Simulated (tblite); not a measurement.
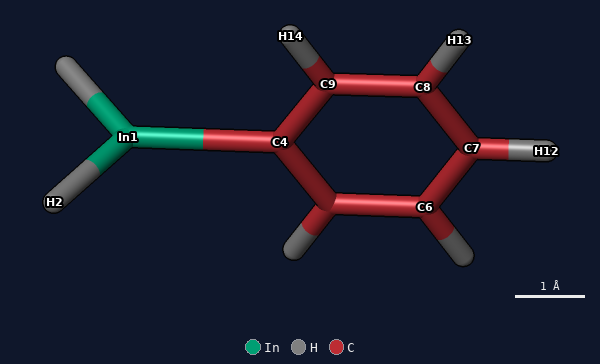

*The input geometry (stick view, seen at a tilt; atoms are numbered from 1 in the order of the input). Sticks mark near contacts.*

Bond lengths as drawn: C–C 1.38 to 1.39 Å, C–H 1.08 to 1.09 Å, C–In 2.21 Å and H–In 1.74 Å.

C₆H₇In: saddle-point search

System: C₆H₇In.
Method: GFN2-xTB saddle search (eigenvector following) and harmonic vibrations, gas phase (tblite 0.8.0).

Log
```
step      E/eV     max force
  0    -477.60879   0.0428
  1    -477.60975   0.0022
lowest wavenumbers (cm-1): -144.6 101.2 106.9 216.1 299.9 351.1
```

Trajectory as extended XYZ (Å, eV, eV/Å), 2 frames, from step=0 to step=1
```
14
Properties=species:S:1:pos:R:3:forces:R:3 step=0 energy=-477.60879
In    1.4696    2.4709   -0.0126    0.0140   0.0110   0.0150
H     3.2066    2.5840   -0.0674    0.0330  -0.0030  -0.0060
H     0.7405    4.0518    0.0468   -0.0200   0.0220  -0.0020
C     0.3425    0.5679   -0.0029   -0.0060   0.0080  -0.0010
C     0.0137   -0.0603    1.1957    0.0150   0.0160   0.0050
C    -0.6921   -1.2522    1.2024   -0.0020  -0.0100   0.0020
C    -1.0914   -1.8266    0.0082    0.0010  -0.0080  -0.0250
C    -0.7769   -1.2088   -1.1903   -0.0040  -0.0150  -0.0210
C    -0.0594   -0.0237   -1.1973   -0.0110  -0.0240   0.0330
H     0.3165    0.3892    2.1379    0.0060  -0.0040   0.0130
H    -0.9295   -1.7341    2.1414   -0.0040   0.0210  -0.0160
H    -1.6441   -2.7551    0.0129   -0.0040   0.0070  -0.0130
H    -1.0881   -1.6463   -2.1287   -0.0080  -0.0400   0.0130
H     0.1922    0.4433   -2.1460   -0.0080   0.0200   0.0030
14
Properties=species:S:1:pos:R:3:forces:R:3 step=1 energy=-477.60975
In    1.4738    2.4738   -0.0092    0.0000   0.0000   0.0000
H     3.2158    2.5808   -0.0668    0.0000   0.0000   0.0000
H     0.7404    4.0578    0.0419    0.0000   0.0000   0.0000
C     0.3391    0.5703   -0.0020    0.0000  -0.0010   0.0000
C     0.0151   -0.0609    1.1963    0.0000   0.0000   0.0000
C    -0.6937   -1.2515    1.2010    0.0000   0.0000   0.0000
C    -1.0893   -1.8289    0.0068    0.0000   0.0000   0.0000
C    -0.7741   -1.2124   -1.1918    0.0000   0.0010  -0.0010
C    -0.0653   -0.0218   -1.1958    0.0000   0.0000  -0.0020
H     0.3210    0.3839    2.1399    0.0000   0.0000   0.0000
H    -0.9372   -1.7288    2.1400    0.0000   0.0000  -0.0010
H    -1.6419   -2.7573    0.0102    0.0000   0.0000   0.0000
H    -1.0807   -1.6592   -2.1275    0.0000   0.0010   0.0010
H     0.1770    0.4541   -2.1429    0.0000  -0.0010   0.0020
```

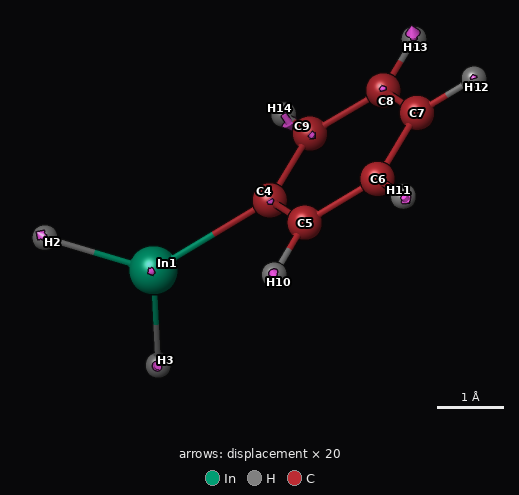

*The starting structure with the displacements as pink arrows, magnified 20 times (ball-and-stick view, seen at a tilt). The two geometries are laid on each other by the best rigid fit.*

Over 1 geometry step the energy falls by 0.02 kcal/mol. Largest force component: 0.04 eV/Å at the start, 0.002 eV/Å at the end. The largest move after the best rigid fit is that of H14, 0.019 Å. By element the largest moves are H 0.019 Å, C 0.006 Å, In 0.006 Å. Among the contacts that change: In1–H2 1.742 → 1.746 Å, In1–C4 2.212 → 2.216 Å. (Atoms are counted from 1 in the order of the input.)

This output came from the following input.

Input file
```
{"job": {"xc": "GFN2-xTB", "basis": "xTB", "kind": "saddle"}, "charge": 0, "multiplicity": 1}
In     1.469610     2.470896    -0.012589
H      3.206573     2.584000    -0.067425
H      0.740457     4.051797     0.046787
C      0.342549     0.567924    -0.002924
C      0.013710    -0.060267     1.195716
C     -0.692065    -1.252219     1.202424
C     -1.091437    -1.826585     0.008177
C     -0.776898    -1.208817    -1.190340
C     -0.059424    -0.023737    -1.197327
H      0.316517     0.389167     2.137881
H     -0.929527    -1.734069     2.141409
H     -1.644141    -2.755054     0.012945
H     -1.088078    -1.646314    -2.128704
H      0.192153     0.443278    -2.146030
```

The first line tells a small driver script what to run in tblite; the rest is the geometry in Å.

Command:
```bash
OMP_NUM_THREADS=1 python <driver script> task.json out
```

Summary

```csv
quantity,value
outcome,converged
total energy,−477.6097 eV
point group,C2v
hardware,"1 CPU thread, shared host"
wall time,2.4 s
peak memory,0.19 GiB
```

Hardware used: one thread of Arm Neoverse N1. The machine was shared with other jobs.
